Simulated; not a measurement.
**C4H4: geometry relaxation**

System: C4H4, SMILES C#CC=C.
Method: MP2/6-31G*, RHF.

The geometry comes from this level: PBE0-D4/def2-TZVP. Figures and captions count atoms from 1; the log counts them from 0 in places.

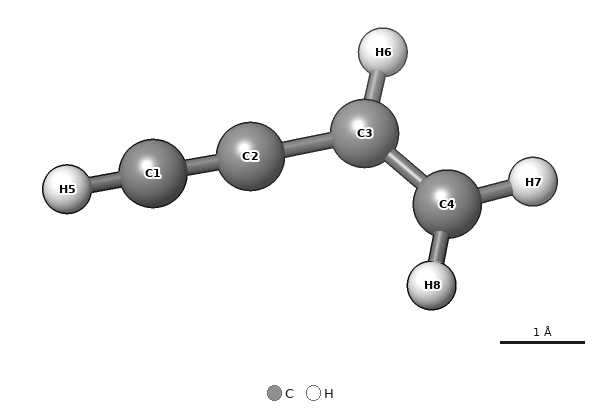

Fig. 1: The structure as given in the input (ball-and-stick view, seen at a tilt; atoms are numbered from 1 in the order of the input). Bond lengths as drawn: C–C 1.20 to 1.42 Å and C–H 1.06 to 1.09 Å.

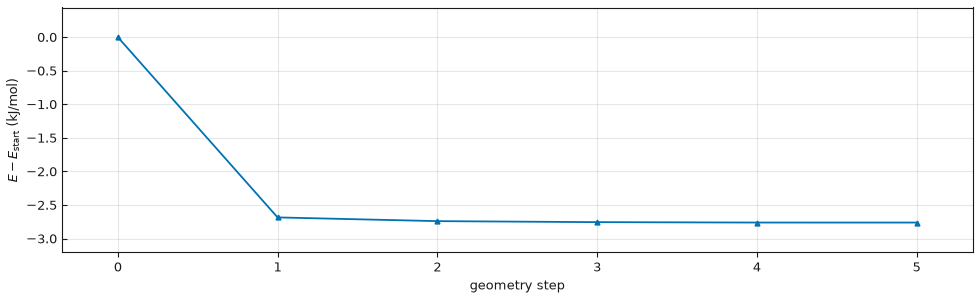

Fig. 2: Progress of the relaxation, step by step (the first geometry is step 0 here and step 1 in the log).

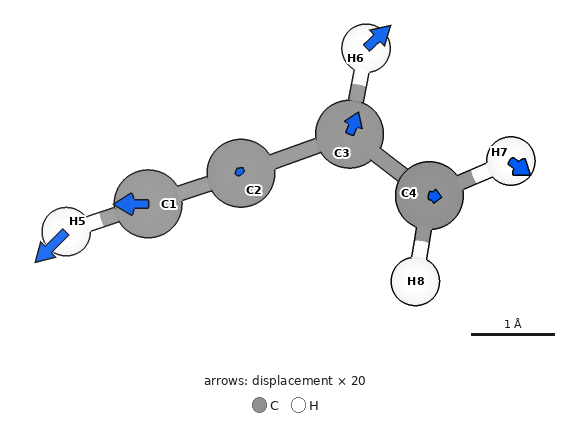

Fig. 3: The starting structure with the displacements as blue arrows, magnified 20 times (ball-and-stick view, seen at a tilt). The two geometries are laid on each other by the best rigid fit. The largest move after the best rigid fit is that of H5, 0.027 Å. Largest moves by element: H 0.027 Å, C 0.023 Å. Distances before and after: C1–C2 1.203 → 1.223 Å, C3–C4 1.332 → 1.344 Å, C2–C3 1.418 → 1.429 Å. After 5 geometry steps the energy has fallen by 2.76 kJ/mol. The largest force component goes from 1.2 to 0.0011 eV/Å. (Atoms are counted from 1 in the order of the input.)

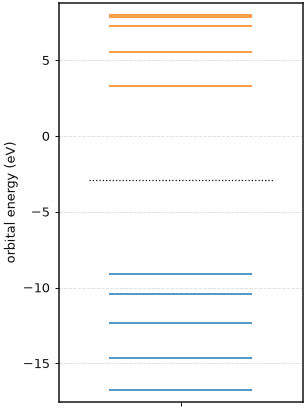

Fig. 4: Orbital energies near the frontier (SCF reference); the dotted line parts filled from empty levels, and levels within 0.02 eV of each other stand side by side. Highest filled −9.10 eV, lowest empty 3.33 eV, 12.43 eV apart.

The input and output of the run follow.

Input:
```yaml
crystal:
  periodic: [false, false, false]
  atoms:
    - {symbol: C, position_ang: [-1.091410, 1.580200, -0.894340]}
    - {symbol: C, position_ang: [-0.344360, 0.836000, -0.315100]}
    - {symbol: C, position_ang: [0.557310, -0.009980, 0.378930]}
    - {symbol: C, position_ang: [0.447630, -1.336260, 0.433930]}
    - {symbol: H, position_ang: [-1.757270, 2.231190, -1.409380]}
    - {symbol: H, position_ang: [1.379720, 0.485740, 0.888310]}
    - {symbol: H, position_ang: [1.169620, -1.929270, 0.981270]}
    - {symbol: H, position_ang: [-0.361240, -1.857610, -0.063610]}
basis:
  gaussian: {orbitals: "6-31G*"}
correlation: {method: mp2}
relax: {f_tol: 0.002}
output: {orbitals: {seedname: orbitals}}
```

Launch command:
```bash
dft run molecule.yaml --threads 1 --pin off --max-ram 3480MiB --events-out events.jsonl --progress --plain --runs-dir runs
```

Log:
```
The last accepted step is kept in runs//last_step.txt (removed where the run ends without a failure and the disk answers)
Functional definition: HF
  name "HF"
  exchange = exact_x
  correlation = 0
these checks for a lower state are left out or cut short: cluster_reference
785 factors; integrals over basis functions are off by at most 3.1e-4 eV
mean field evaluation 1: about -4180.7134 eV, gradient 2.4e1 eV
mean field evaluation 2: about -4180.7145 eV, gradient 2.4e1 eV
mean field evaluation 4: about -4182.5602 eV, gradient 2.0e0 eV
mean field evaluation 8: about -4182.5737 eV, gradient 3.3e-3 eV
mean field -4182.57369378 eV, -153.7067481961 hartree, gradient 2.7e-6 eV, S^2 0.000000; 0 other end points of the search recorded, 0 dependent functions left out; unrestricted orbitals would lower it
4 core orbitals not correlated: weight in the atoms' cores, before any rotation towards them, 1.000 or more for the frozen orbitals, at most 0.000 for the correlated occupied ones
reference -4182.57369378 eV, -153.7067481961 hartree; 10, 10 occupied and 54, 54 virtual orbitals, 785 factors
second order -13.54647709 eV of doubles, -0.00000000 eV of singles
the calculation of the forces begins
relax step   1: F+E_penalty+E_count = -4196.12017087 eV  Δ(F+E_penalty+E_count) = +0.000e0 eV  max|allowed force component| = 1.242e0 eV/Å  Δτ_max = 0.0000 Å  (42 SCF iters, accepted)
these checks for a lower state are left out or cut short: starts, cluster_reference, orbital_swaps, neighbouring_geometries, increment
785 factors; integrals over basis functions are off by at most 3.1e-4 eV
mean field evaluation 16: about -4182.5117 eV, gradient 1.2e-6 eV
mean field -4182.51171287 eV, -153.7044704396 hartree, gradient 1.6e-6 eV, S^2 0.000000; 0 other end points of the search recorded, 0 dependent functions left out; unrestricted orbitals would lower it
4 core orbitals not correlated: weight in the atoms' cores, before any rotation towards them, 1.000 or more for the frozen orbitals, at most 0.000 for the correlated occupied ones
reference -4182.51171287 eV, -153.7044704396 hartree; 10, 10 occupied and 54, 54 virtual orbitals, 785 factors
second order -13.63627904 eV of doubles, -0.00000000 eV of singles
the calculation of the forces begins
relax step   2: F+E_penalty+E_count = -4196.14799191 eV  Δ(F+E_penalty+E_count) = -2.782e-2 eV  max|allowed force component| = 1.255e-1 eV/Å  Δτ_max = 0.0230 Å  (36 SCF iters, accepted)
these checks for a lower state are left out or cut short: starts, cluster_reference, orbital_swaps, neighbouring_geometries, increment
785 factors; integrals over basis functions are off by at most 3.1e-4 eV
mean field -4182.50723188 eV, -153.7043057665 hartree, gradient 1.8e-6 eV, S^2 0.000000; 0 other end points of the search recorded, 0 dependent functions left out; unrestricted orbitals would lower it
4 core orbitals not correlated: weight in the atoms' cores, before any rotation towards them, 1.000 or more for the frozen orbitals, at most 0.000 for the correlated occupied ones
reference -4182.50723188 eV, -153.7043057665 hartree; 10, 10 occupied and 54, 54 virtual orbitals, 785 factors
second order -13.64133534 eV of doubles, -0.00000000 eV of singles
the calculation of the forces begins
relax step   3: F+E_penalty+E_count = -4196.14856722 eV  Δ(F+E_penalty+E_count) = -5.753e-4 eV  max|allowed force component| = 4.837e-2 eV/Å  Δτ_max = 0.0046 Å  (37 SCF iters, accepted)
these checks for a lower state are left out or cut short: starts, cluster_reference, orbital_swaps, neighbouring_geometries, increment
785 factors; integrals over basis functions are off by at most 3.1e-4 eV
mean field evaluation 32: about -4182.5070 eV, gradient 1.6e-4 eV
mean field -4182.50715443 eV, -153.7043029202 hartree, gradient 1.8e-6 eV, S^2 0.000000; 0 other end points of the search recorded, 0 dependent functions left out
4 core orbitals not correlated: weight in the atoms' cores, before any rotation towards them, 1.000 or more for the frozen orbitals, at most 0.000 for the correlated occupied ones
reference -4182.50715443 eV, -153.7043029202 hartree; 10, 10 occupied and 54, 54 virtual orbitals, 785 factors
second order -13.64156827 eV of doubles, -0.00000000 eV of singles
the calculation of the forces begins
relax step   4: F+E_penalty+E_count = -4196.14872270 eV  Δ(F+E_penalty+E_count) = -1.555e-4 eV  max|allowed force component| = 3.374e-2 eV/Å  Δτ_max = 0.0048 Å  (40 SCF iters, accepted)
these checks for a lower state are left out or cut short: starts, cluster_reference, orbital_swaps, neighbouring_geometries, increment
785 factors; integrals over basis functions are off by at most 3.1e-4 eV
mean field -4182.50730968 eV, -153.7043086255 hartree, gradient 1.8e-6 eV, S^2 0.000000; 0 other end points of the search recorded, 0 dependent functions left out; unrestricted orbitals would lower it
4 core orbitals not correlated: weight in the atoms' cores, before any rotation towards them, 1.000 or more for the frozen orbitals, at most 0.000 for the correlated occupied ones
reference -4182.50730968 eV, -153.7043086255 hartree; 10, 10 occupied and 54, 54 virtual orbitals, 785 factors
second order -13.64147540 eV of doubles, -0.00000000 eV of singles
the calculation of the forces begins
relax step   5: F+E_penalty+E_count = -4196.14878508 eV  Δ(F+E_penalty+E_count) = -6.238e-5 eV  max|allowed force component| = 4.169e-3 eV/Å  Δτ_max = 0.0035 Å  (39 SCF iters, accepted)
these checks for a lower state are left out or cut short: starts, cluster_reference, orbital_swaps, neighbouring_geometries, increment
785 factors; integrals over basis functions are off by at most 3.1e-4 eV
mean field -4182.50733001 eV, -153.7043093727 hartree, gradient 2.8e-6 eV, S^2 0.000000; 0 other end points of the search recorded, 0 dependent functions left out
4 core orbitals not correlated: weight in the atoms' cores, before any rotation towards them, 1.000 or more for the frozen orbitals, at most 0.000 for the correlated occupied ones
reference -4182.50733001 eV, -153.7043093727 hartree; 10, 10 occupied and 54, 54 virtual orbitals, 785 factors
second order -13.64145681 eV of doubles, -0.00000000 eV of singles
the calculation of the forces begins
relax step   6: F+E_penalty+E_count = -4196.14878683 eV  Δ(F+E_penalty+E_count) = -1.748e-6 eV  max|allowed force component| = 1.120e-3 eV/Å  Δτ_max = 0.0007 Å  (25 SCF iters, accepted)
these checks for a lower state are left out or cut short: cluster_reference
785 factors; integrals over basis functions are off by at most 3.1e-4 eV
mean field evaluation 64: about -4182.5073 eV, gradient 3.3e-3 eV
mean field -4182.50733001 eV, -153.7043093727 hartree, gradient 2.8e-6 eV, S^2 0.000000; 1 other end points of the search recorded, 0 dependent functions left out; unrestricted orbitals would lower it
4 core orbitals not correlated: weight in the atoms' cores, before any rotation towards them, 1.000 or more for the frozen orbitals, at most 0.000 for the correlated occupied ones
reference -4182.50733001 eV, -153.7043093727 hartree; 10, 10 occupied and 54, 54 virtual orbitals, 785 factors
second order -13.64145681 eV of doubles, -0.00000000 eV of singles
the calculation of the forces begins
Total energy: -4196.14878683 eV, -154.2056236641 hartree
Atom 0 at    -1.101079     1.599094    -0.902718 Å, force    -0.000145     0.000138    -0.000087 eV/Å
Atom 1 at    -0.343084     0.840548    -0.314693 Å, force     0.000062     0.000071     0.000072 eV/Å
Atom 2 at     0.569762    -0.005910     0.386938 Å, force    -0.000414    -0.000656    -0.000182 eV/Å
Atom 3 at     0.450376    -1.343909     0.436545 Å, force     0.001120    -0.000577     0.000813 eV/Å
Atom 4 at    -1.779273     2.235724    -1.424695 Å, force    -0.000013    -0.000096    -0.000040 eV/Å
Atom 5 at     1.396600     0.481490     0.900104 Å, force     0.000263     0.000679     0.000076 eV/Å
Atom 6 at     1.168513    -1.946145     0.982318 Å, force    -0.000911    -0.000022    -0.000619 eV/Å
Atom 7 at    -0.361815    -1.860882    -0.063789 Å, force     0.000038     0.000464    -0.000033 eV/Å
Dipole moment:     0.026538    -0.052202     0.023104 e Å
Checks for a lower state left out: cluster_reference
```

Trajectory as extended XYZ (Å, eV, eV/Å), 6 frames, from step=1 to step=6:
```
8
Properties=species:S:1:pos:R:3:forces:R:3 step=1 energy=-4196.12017
C    -1.0914    1.5802   -0.8943   -1.2031   1.2423  -0.9371
C    -0.3444    0.8360   -0.3151    0.9047  -1.0315   0.7145
C     0.5573   -0.0100    0.3789    0.3670   0.5108   0.1989
C     0.4476   -1.3363    0.4339   -0.0661  -0.6264   0.0164
H    -1.7573    2.2312   -1.4094   -0.0645   0.0440  -0.0481
H     1.3797    0.4857    0.8883    0.0759  -0.0154   0.0527
H     1.1696   -1.9293    0.9813    0.0236  -0.0608   0.0223
H    -0.3612   -1.8576   -0.0636   -0.0375  -0.0630  -0.0196
8
Properties=species:S:1:pos:R:3:forces:R:3 step=2 energy=-4196.14799
C    -1.1037    1.5947   -0.9041    0.0293   0.0149   0.0185
C    -0.3434    0.8397   -0.3148   -0.1005   0.0132  -0.0697
C     0.5651   -0.0088    0.3841    0.1204   0.1255   0.0691
C     0.4513   -1.3445    0.4372   -0.0365  -0.1235  -0.0128
H    -1.7723    2.2443   -1.4208   -0.0290   0.0079  -0.0204
H     1.3905    0.4827    0.8957    0.0151  -0.0165   0.0124
H     1.1714   -1.9424    0.9841    0.0115  -0.0101   0.0084
H    -0.3588   -1.8657   -0.0614   -0.0103  -0.0113  -0.0054
8
Properties=species:S:1:pos:R:3:forces:R:3 step=3 energy=-4196.14857
C    -1.1047    1.5952   -0.9048    0.0314   0.0083   0.0205
C    -0.3435    0.8410   -0.3150   -0.0484  -0.0021  -0.0323
C     0.5678   -0.0070    0.3856    0.0402   0.0237   0.0264
C     0.4511   -1.3449    0.4371   -0.0165  -0.0112  -0.0099
H    -1.7753    2.2431   -1.4227   -0.0094  -0.0104  -0.0054
H     1.3941    0.4820    0.8986    0.0002  -0.0091  -0.0004
H     1.1706   -1.9449    0.9833    0.0029  -0.0001   0.0026
H    -0.3601   -1.8644   -0.0621   -0.0004   0.0010  -0.0014
8
Properties=species:S:1:pos:R:3:forces:R:3 step=4 energy=-4196.14872
C    -1.1027    1.5974   -0.9036    0.0209  -0.0014   0.0143
C    -0.3428    0.8411   -0.3146   -0.0337   0.0024  -0.0235
C     0.5688   -0.0066    0.3863    0.0208   0.0204   0.0130
C     0.4505   -1.3444    0.4366   -0.0041  -0.0101  -0.0015
H    -1.7775    2.2390   -1.4238   -0.0049  -0.0037  -0.0030
H     1.3954    0.4819    0.8993   -0.0003  -0.0096   0.0003
H     1.1693   -1.9452    0.9829    0.0012  -0.0024   0.0008
H    -0.3610   -1.8631   -0.0631    0.0002   0.0043  -0.0005
8
Properties=species:S:1:pos:R:3:forces:R:3 step=5 energy=-4196.14879
C    -1.1011    1.5992   -0.9027    0.0001   0.0003   0.0001
C    -0.3431    0.8407   -0.3147   -0.0006  -0.0023  -0.0003
C     0.5696   -0.0060    0.3868   -0.0021   0.0000  -0.0011
C     0.4503   -1.3441    0.4365    0.0030   0.0042   0.0019
H    -1.7792    2.2360   -1.4246    0.0000  -0.0001  -0.0001
H     1.3964    0.4815    0.9000    0.0003  -0.0012   0.0002
H     1.1687   -1.9458    0.9825   -0.0004  -0.0025  -0.0002
H    -0.3617   -1.8615   -0.0637   -0.0004   0.0015  -0.0005
8
Properties=species:S:1:pos:R:3:forces:R:3 step=6 energy=-4196.14879
C    -1.1011    1.5991   -0.9027   -0.0001   0.0001  -0.0001
C    -0.3431    0.8405   -0.3147    0.0001   0.0001   0.0001
C     0.5698   -0.0059    0.3869   -0.0004  -0.0007  -0.0002
C     0.4504   -1.3439    0.4365    0.0011  -0.0006   0.0008
H    -1.7793    2.2357   -1.4247    0.0000  -0.0001   0.0000
H     1.3966    0.4815    0.9001    0.0003   0.0007   0.0001
H     1.1685   -1.9461    0.9823   -0.0009   0.0000  -0.0006
H    -0.3618   -1.8609   -0.0638    0.0000   0.0005   0.0000
```

Results in brief:

```json
{"quantity": "outcome", "value": "converged"}
{"quantity": "total energy", "value": "−154.205624 hartree"}
{"quantity": "SCF energy", "value": "−153.704309 hartree"}
{"quantity": "MP2 energy", "value": "−154.205624 hartree"}
{"quantity": "correlation energy", "value": "−0.501314 hartree"}
{"quantity": "basis functions", "value": "68"}
{"quantity": "largest force", "value": "0.001 eV/Å"}
{"quantity": "SCF solution under orbital rotations", "value": "stable within restricted orbitals"}
{"quantity": "HOMO of the SCF reference", "value": "−9.10 eV"}
{"quantity": "LUMO of the SCF reference", "value": "3.33 eV"}
{"quantity": "hardware", "value": "1 thread of INTEL XEON PLATINUM @ 2.10GHz (Emerald Rapids), 24 GiB of memory available, shared host"}
{"quantity": "wall time", "value": "7.5 s"}
{"quantity": "peak memory", "value": "0.15 GiB"}
```
